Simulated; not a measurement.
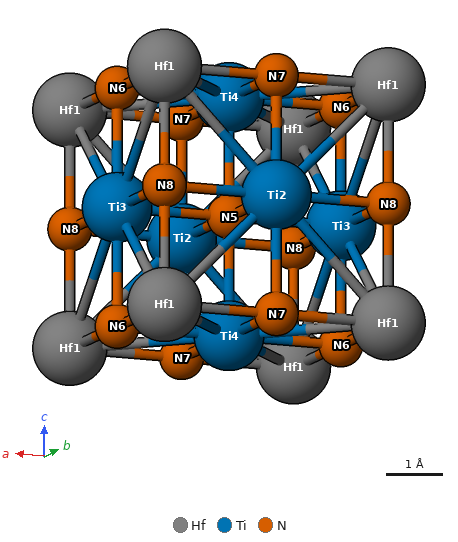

*The structure as given in the input (ball-and-stick view of the cell of the calculation, seen at an oblique angle; atoms are numbered from 1 in the order of the input). An atom can appear more than once, as a periodic image.*

**HfTi$_{3}$N$_{4}$: band-structure calculation**

The run: band-structure calculation of HfTi$_{3}$N$_{4}$ (Pm-3m, 8 atoms in the cell). Method and program: DFT LDA, scalar-relativistic, plane waves, PAW, no spin polarisation.

The structure was made by a generator, so it may or may not be a known phase. Figures and captions count atoms from 1; the log counts them from 0 in places.

## Input file
```yaml
crystal:
  lattice:
    - [4.3418551, 0.0, 0.0]
    - [0.0, 4.3418551, 0.0]
    - [0.0, 0.0, 4.3418551]
  atoms:
    - { symbol: Hf, position: [0.0, 0.0, 0.0] }
    - { symbol: Ti, position: [0.5, 0.0, 0.5] }
    - { symbol: Ti, position: [0.0, 0.5, 0.5] }
    - { symbol: Ti, position: [0.5, 0.5, 0.0] }
    - { symbol: "N", position: [0.5, 0.5, 0.5] }
    - { symbol: "N", position: [0.0, 0.5, 0.0] }
    - { symbol: "N", position: [0.5, 0.0, 0.0] }
    - { symbol: "N", position: [0.0, 0.0, 0.5] }
basis:
  ecutwfc: 420
kpoints:
  mp_grid: { grid: [10, 10, 10] }
  band_path:
    path:
      - [[0.0, 0.0, 0.0], [0.0, 0.5, 0.0], [0.5, 0.5, 0.0], [0.0, 0.0, 0.0], [0.5, 0.5, 0.5], [0.0, 0.5, 0.0]]
      - [[0.5, 0.5, 0.5], [0.5, 0.5, 0.0]]
    npoints: 14
hamiltonian:
  xc: lda
scf:
  occupations: { method: gaussian, width: 0.1 }
  n_extra_bands: 20
output:
  forces: true
  stress: true
  eigenvalues: true
  populations: true
  dos: { projected: true, de: 0.02, nscf_kmesh: { grid: [12, 12, 12] } }
  bader: true
  write_density: true
  write_potential: true
  elf: true
  volumetric_format: npy
```

Launch command:
```bash
dft run input.yaml --threads 4 --pin off --max-ram 8192MiB --backend cpu --events-out ev --progress --plain --runs-dir out
```

## The program's output
```
scf.n_extra_bands = 20 over 41 filled bands (N_el = 82.0): the run solves 61 bands
Engine: dft, x86_64-unknown-linux-gnu
Pseudopotentials: kind: paw
Pseudopotential: Hf, paw, valence charge 26, recommended cutoff 420 eV (normal), Hf.paw
Pseudopotential: Ti, paw, valence charge 12, recommended cutoff 420 eV (normal), Ti.paw
Pseudopotential: N, paw, valence charge 5, recommended cutoff 420 eV (normal), N.paw
Functional definition: SPW92
  exchange = slater_x
  correlation = pw_c
Crystal: 8 atoms, lattice volume = 81.851 Å³
Basis set: ecut = 420 eV, 1575 PW (Γ)
Bands: 61, of which v1, the nominal top of the filled ones, is band 41 counted from 1 (40 counted from 0)
Symmetry: 48 space group operations
Space group: Pm-3m (ITA 221), of the structure as read, at distance tolerance 4.3e-5 Å
k-points: 56 of 1000
Non-local potential: Hf, projectors of the file, l = 0: 3, l = 1: 2, l = 2: 2, l = 3: 3
Non-local potential: Ti, projectors of the file, l = 0: 3, l = 1: 2, l = 2: 3, l = 3: 1
Non-local potential: N, projectors of the file, l = 0: 2, l = 1: 2, l = 2: 1
PAW form: soft (Blöchl's): semilocal exchange-correlation on the pseudo side does not see the compensation charge
PAW frozen core: Hf, regenerated for the run's functional, and the local potential with it (the file was generated under x = pbe(κ = 0.804, μ = 0.2195149727645171), c = pbe(β = 0.06672455060314922))
PAW frozen core: Ti, regenerated for the run's functional, and the local potential with it (the file was generated under x = pbe(κ = 0.804, μ = 0.2195149727645171), c = pbe(β = 0.06672455060314922))
PAW frozen core: N, regenerated for the run's functional, and the local potential with it (the file was generated under x = pbe(κ = 0.804, μ = 0.2195149727645171), c = pbe(β = 0.06672455060314922))
PAW one-centre angular grid: Hf, 590 points (default); XC on 64 Gauss nodes
PAW one-centre angular grid: Ti, 590 points (default); XC on 64 Gauss nodes
PAW one-centre angular grid: N, 110 points (default); XC on 64 Gauss nodes
Initial density: superposition of atomic densities (neutral atoms: chi_scale 0, normalization atom), corrected by the library's trained network
Initial wavefunctions: pseudopotential atomic-orbital guess
Functional: x = slater, c = lda
SCF iter   1: F=—  HF=-24338.753388 eV  |F-HF|=—  |Δ(HF+E_count)|=         —  Δρ=1.23e-2  dr2=1.33e-1  ethr=1.77e-3  ⟨swp⟩=5.2  Hψ=10697  notcnv=0  defer=142
preconditioner: auto → Kerker (q_TF=auto, 2.729 Å⁻¹)  [metal: Δε(μ)=0.041 eV  Ē_g=19.905 eV  σ=0.100 eV  W_gap=0.23  n_scr=26 (ndim 8)  ℏωp=35.3 eV  f_vac=0.000  D(μ)=3.34/eV (n_scr^D=26)]
SCF iter   2: F=—  HF=-24338.729243 eV  |F-HF|=—  |Δ(HF+E_count)|=   2.41e-2  Δρ=6.39e-3  dr2=3.96e-2  ethr=1.62e-4  ⟨swp⟩=2.0  Hψ=4344  notcnv=0  defer=194
SCF iter   3: F=—  HF=-24338.720353 eV  |F-HF|=—  |Δ(HF+E_count)|=   8.89e-3  Δρ=1.13e-3  dr2=1.71e-3  ethr=4.83e-5  ⟨swp⟩=2.0  Hψ=4177  notcnv=0  defer=194
SCF iter   4: F=—  HF=-24338.719912 eV  |F-HF|=—  |Δ(HF+E_count)|=   4.41e-4  Δρ=5.76e-4  dr2=2.82e-4  ethr=2.09e-6  ⟨swp⟩=2.0  Hψ=5088  notcnv=0  defer=194
SCF iter   5: F=—  HF=-24338.719678 eV  |F-HF|=—  |Δ(HF+E_count)|=   2.33e-4  Δρ=1.83e-4  dr2=5.48e-5  ethr=3.44e-7  ⟨swp⟩=2.1  Hψ=4893  notcnv=0  defer=194
SCF iter   6: F=—  HF=-24338.719669 eV  |F-HF|=—  |Δ(HF+E_count)|=   9.51e-6  Δρ=4.56e-5  dr2=4.88e-6  ethr=6.68e-8  ⟨swp⟩=2.0  Hψ=3626  notcnv=0  defer=220
SCF iter   7: F=—  HF=-24338.719668 eV  |F-HF|=—  |Δ(HF+E_count)|=   1.30e-6  Δρ=1.21e-5  dr2=2.55e-7  ethr=5.96e-9  ⟨swp⟩=2.0  Hψ=3632  notcnv=0  defer=236
SCF iter   8: F=-24338.719668 eV  HF=-24338.719668 eV  |F-HF|=4.52e-9  |Δ(HF+E_count)|=   7.90e-8  Δρ=2.05e-6  dr2=5.54e-9  ethr=1.22e-10  ⟨swp⟩=12.5  Hψ=19886  notcnv=0
SCF 1 converged in 8 iterations: F = -24338.719668 eV  dr2 = 5.54e-9
  greatest PAW one-centre occupation: 0.999 electrons in one spin orbital (limit 2), on the Ti atom at site 2 (counted from 0), in its partial waves of l = 0
```

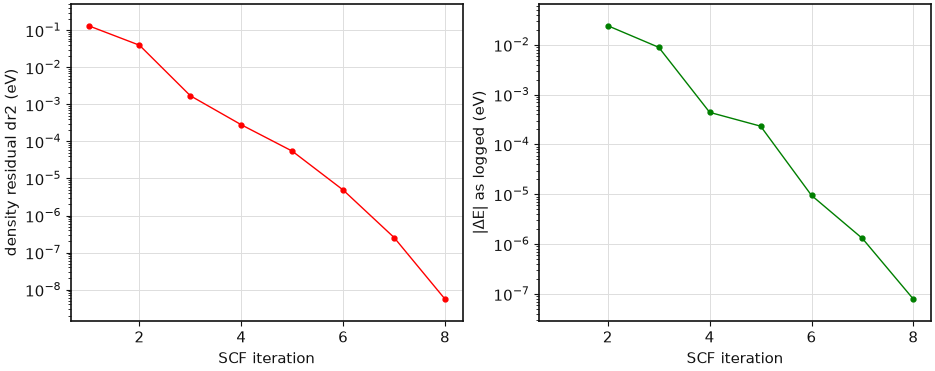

*Convergence of the self-consistent field: density residual dr2 and size of the energy change against the SCF iteration.*

The residual falls at every step.

```
NSCF: frozen V_eff on 86 k-points
NSCF: frozen V_eff on 84 k-points
SCF converged after 8 iterations
Free energy (F): -24338.719668 eV
Harris-Foulkes:  -24338.719668 eV  (|F-HF|=4.52e-9)
Internal energy: -24338.702128 eV  (E = F + TS)
E sigma→0 (E₀):  -24338.710898 eV
Entropy (-TS):   -0.017539 eV (-2.192 meV/atom)
Fermi energy:    18.260994 eV
--- Per-component energies (eV) ---
  E_band       = -187.030446
  E_kinetic    = 1769.653325
  E_local      = -7932.295472  (includes V_loc(G=0)·N_el)
  E_nonlocal   = -1014.129689
  E_hartree    = 3556.468728
  E_xc         = -832.232530
  E_vxc        = -944.519117  (∫ρ·V_xc dr)
  E_paw        = -10153.379172  (= ΣΔE_a)
  E_vpaw       = 821.326087  (= ΣTr[D̂ρ^β])
  E_aug_tail   = 0.000672  (compensation charges beyond the density's cutoff)
  E_ewald      = -9736.543260
  E_core_change = 3.755270  (= ΣΔE_core)
  E_smearing   = -0.017539  (= −TS)
  E_closure    = -0.000000  (closes the sum)
  Σ components = -24338.719668   (vs F -24338.719668, Δ=0.00e0)
--- Forces (eV/Å), atoms counted from 1 ---
  atom   1  Hf    -0.00000000    -0.00000000     0.00000000
  atom   2  Ti    -0.00000000    -0.00000000    -0.00000000
  atom   3  Ti     0.00000000     0.00000000    -0.00000000
  atom   4  Ti    -0.00000000    -0.00000000     0.00000000
  atom   5  N      0.00000000    -0.00000000    -0.00000000
  atom   6  N      0.00000000     0.00000000    -0.00000000
  atom   7  N      0.00000000    -0.00000000    -0.00000000
  atom   8  N      0.00000000     0.00000000     0.00000000
  max |Σ_I F_I| component: 5.05e-29 eV/Å
--- Stress (GPa, compression-positive) ---
      -14.881645       0.000000       0.000000
        0.000000     -14.881645       0.000000
        0.000000       0.000000     -14.881645
  P = ⅓ Tr σ = -14.8816 GPa (-148.816 kbar)
--- Band table (eV; the first three rows and the last of 56) ---
  k-point 0: bands = ["-43.8526", "-39.0621", "-38.9872", "-38.9872", "-15.8068", "-15.8068", "-15.8068", "-15.5967", "-15.5967", "-15.5967", "-15.4885", "-15.4885", "-15.4885", "-12.7313", "-12.7313", "-12.7313", "1.3858", "2.5823", "2.5823", "3.0387", "6.1741", "6.1741", "6.1741", "6.2034", "6.2034", "6.2034", "6.2148", "12.6754", "12.6754", "12.6754", "14.8137", "14.8137", "14.8137", "15.0983", "15.0983", "15.0983", "15.2704", "15.2704", "15.2704", "16.0688", "16.0688", "16.0688", "17.6534", "17.6534", "17.6534", "18.8386", "18.8386", "19.6506", "20.2339", "20.2339", "20.3444", "20.3444", "20.3444", "21.3626", "22.1928", "22.1928", "22.1928", "22.5730", "24.2882", "24.2882", "27.6559"]
  k-point 1: bands = ["-43.8525", "-39.0605", "-38.9888", "-38.9872", "-15.8017", "-15.8017", "-15.7999", "-15.5983", "-15.5981", "-15.5981", "-15.4970", "-15.4914", "-15.4914", "-12.7395", "-12.7325", "-12.7325", "1.4540", "2.6174", "2.6234", "3.0651", "6.1744", "6.1744", "6.1803", "6.2028", "6.2038", "6.2038", "6.2147", "12.5644", "12.6703", "12.6703", "14.3676", "14.3676", "14.5776", "14.9600", "15.0641", "15.0641", "15.1480", "15.5393", "15.8296", "15.8296", "15.9154", "15.9154", "17.5729", "17.8872", "17.8872", "18.8621", "19.2507", "19.7485", "20.3296", "20.3296", "20.3352", "20.3447", "20.3802", "21.3966", "22.1645", "22.1645", "22.1820", "22.7689", "24.2813", "24.4770", "27.6939"]
  k-point 2: bands = ["-43.8524", "-39.0559", "-38.9935", "-38.9871", "-15.7873", "-15.7873", "-15.7795", "-15.6030", "-15.6030", "-15.6024", "-15.5217", "-15.4988", "-15.4988", "-12.7608", "-12.7355", "-12.7355", "1.6432", "2.7114", "2.7194", "3.1448", "6.1753", "6.1753", "6.1990", "6.2012", "6.2052", "6.2052", "6.2143", "12.2964", "12.6594", "12.6594", "13.8627", "13.8627", "14.0360", "14.2069", "14.5583", "15.0149", "15.0149", "15.2947", "15.6017", "15.6017", "16.6466", "16.6466", "17.3464", "18.4015", "18.4015", "18.9239", "19.8128", "19.9462", "20.2636", "20.2636", "20.3456", "20.6428", "20.7108", "21.4812", "22.0663", "22.0663", "22.1557", "23.3023", "24.2531", "24.8787", "27.7766"]
  k-point 55: bands = ["-43.8515", "-39.0118", "-39.0118", "-39.0118", "-15.9547", "-15.8353", "-15.8353", "-15.8353", "-15.4812", "-15.4812", "-15.4733", "-15.4733", "-15.4733", "-12.7509", "-12.7509", "-12.7509", "3.8962", "3.8962", "3.8962", "3.9730", "6.2145", "6.2159", "6.2159", "6.2159", "6.3233", "6.3233", "6.3233", "9.9454", "10.1385", "10.1385", "10.1385", "12.2094", "12.2094", "12.8568", "12.8568", "12.8568", "12.9222", "12.9222", "12.9222", "19.6899", "19.6899", "19.6899", "19.7199", "19.7199", "20.0492", "20.0492", "20.0492", "20.1810", "22.5712", "22.5712", "22.5712", "23.3618", "23.3618", "23.3618", "23.5857", "23.6361", "23.6361", "23.6361", "23.8945", "23.8945", "23.8945"]
--- Löwdin populations: 8 sites ---
  site symbol       q [e]
     0     Hf     25.3739
     1     Ti     11.1520
     2     Ti     11.1520
     3     Ti     11.1520
     4      N      5.7820
     5      N      5.7121
     6      N      5.7121
     7      N      5.7121
  spilling = 0.003070 (of n_electrons = 82.000000)
--- Bader charges: 8 sites ---
  site symbol  charge [e]  shift [e]
     0     Hf      2.0254     0.0044
     1     Ti      1.6563     0.0004
     2     Ti      1.6563     0.0004
     3     Ti      1.6563     0.0004
     4      N     -1.7150     0.0004
     5      N     -1.7598     0.0012
     6      N     -1.7598     0.0012
     7      N     -1.7598     0.0012
  estimated error of the sums over rays = 6.0e-4 e
```

## File bader_charges.tsv
```
# site	symbol	x_ang	y_ang	z_ang	partial_charge_e	electrons	volume_ang3	relative_density_drop	shared_charge_e	partial_wave_shift_e
# quadrature_error_electrons = 6.0e-4
0	Hf	0.0000	0.0000	0.0000	2.02540	69.97460	10.51	-	2.02540	0.00437
1	Ti	2.1709	0.0000	2.1709	1.65630	20.34370	8.53	-	1.65630	0.00037
2	Ti	0.0000	2.1709	2.1709	1.65630	20.34370	8.53	-	1.65630	0.00037
3	Ti	2.1709	2.1709	0.0000	1.65630	20.34370	8.53	-	1.65630	0.00037
4	N	2.1709	2.1709	2.1709	-1.71499	8.71499	11.83	-	-1.71499	0.00036
5	N	0.0000	2.1709	0.0000	-1.75977	8.75977	11.31	-	-1.75977	0.00121
6	N	2.1709	0.0000	0.0000	-1.75977	8.75977	11.31	-	-1.75977	0.00121
7	N	0.0000	0.0000	2.1709	-1.75977	8.75977	11.31	-	-1.75977	0.00121
```

## File populations.tsv
```
# site	symbol	l	j	q
# orbitals = lowdin
# n_electrons = 82.000000
# spilling = 0.003070
0	Hf	0_5S	-	1.948263
0	Hf	0_6S	-	0.487561
0	Hf	1_5P	-	5.982011
0	Hf	2_5D	-	2.965414
0	Hf	3_4F	-	13.990689
1	Ti	0_3S	-	1.904479
1	Ti	0_4S	-	0.470205
1	Ti	1_3P	-	5.988929
1	Ti	2_3D	-	2.788397
2	Ti	0_3S	-	1.904479
2	Ti	0_4S	-	0.470205
2	Ti	1_3P	-	5.988929
2	Ti	2_3D	-	2.788397
3	Ti	0_3S	-	1.904479
3	Ti	0_4S	-	0.470205
3	Ti	1_3P	-	5.988929
3	Ti	2_3D	-	2.788397
4	N	0_2S	-	1.552747
4	N	1_2P	-	4.229217
5	N	0_2S	-	1.489507
5	N	1_2P	-	4.222599
6	N	0_2S	-	1.489507
6	N	1_2P	-	4.222599
7	N	0_2S	-	1.489507
7	N	1_2P	-	4.222599
```

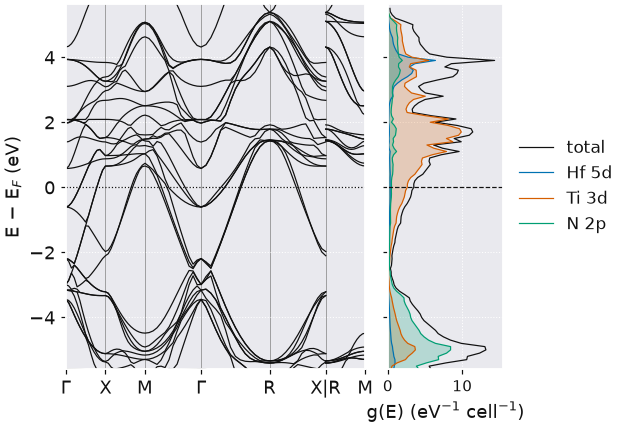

*Band structure along Γ–X–M–Γ–R–X|R–M and density of states (projected on Löwdin-orthogonalised atomic shells), with energies from the Fermi level.*

Bands cross the Fermi level: a metal at this level of theory.

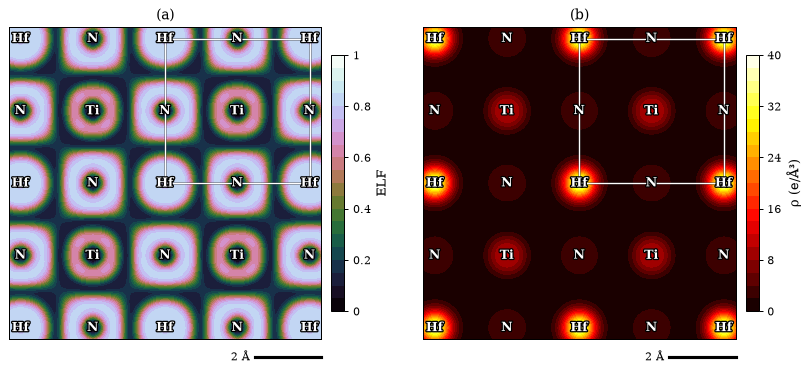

*(a) ELF; (b) valence electron density on the (001) plane of the conventional cell.*

Atoms in the plane: Hf, Ti and N. Hf–N (2.17 Å): ρ at the midpoint is about 0.65 e/Å³; the ELF peaks at about 0.80 in the valence shell of N, 0.6 Å from its nucleus, and drops to about 0.15 between the two atoms; a polar contact without a shared pair, in a metal. Ti–N (2.17 Å): the density is about 0.46 e/Å³ at the midpoint; the ELF is about 0.20 at the midpoint (no shared pair; the contact is polar). Hf–Ti (3.07 Å): the density is about 0.2 e/Å³ at the midpoint; the ELF is about 0.15 at the midpoint; no localised pair between them. Away from the nuclei the density in this plane falls to 0.2 e/Å³ at its lowest. The strong features right at Hf and Ti lie inside the PAW spheres (semicore, d or f shells) and say nothing about bonding. Core electrons are frozen (PAW), so the fields are smoothed inside the atomic spheres.

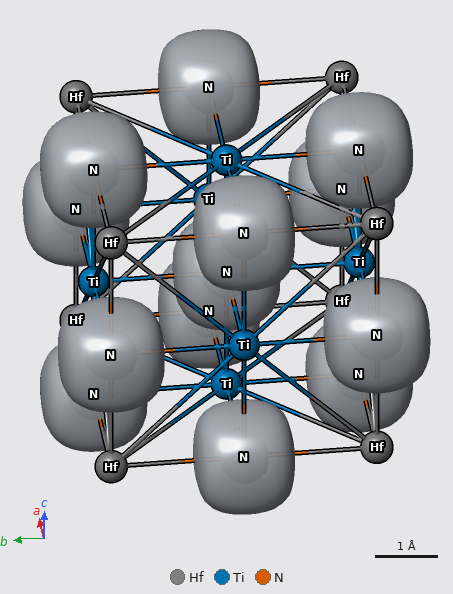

*Isosurface of the ELF at 0.65 (grey), seen at an oblique angle. Core shells and regions of very low density are left out. Sticks mark near contacts. The outline is the cell set on symmetry axes.*

Values along the shortest contacts: Hf–N (2.17 Å): the ELF peaks at about 0.80 in the valence shell of N, 0.6 Å from its nucleus, and drops to about 0.15 between the two atoms (a polar contact without a shared pair, in a metal). Ti–N (2.17 Å): the ELF is about 0.20 at the midpoint (no shared pair; the contact is polar).

## Results in brief

| quantity | value |
| --- | --- |
| outcome | converged |
| space group (tolerance 0.01 Å) | Pm-3m (221) |
| electrons treated | 82 |
| free energy | −24338.7197 eV |
| Fermi energy | 18.261 eV |
| gap on the k-point mesh | none (metallic) |
| pressure | −14.88 GPa |
| largest force (length of the vector) | under 0.001 eV/Å |
| hardware | 4 threads of AMD EPYC (Zen 5), 176 GiB of memory available, shared host |
| wall time | 16 s (CPU time 62 s) |
| peak memory | 0.67 GiB |

## Remarks

Spin–orbit coupling is left out, which matters for Hf. The cell is under a tension of 14.9 GPa at this level, so it is not at its equilibrium volume.
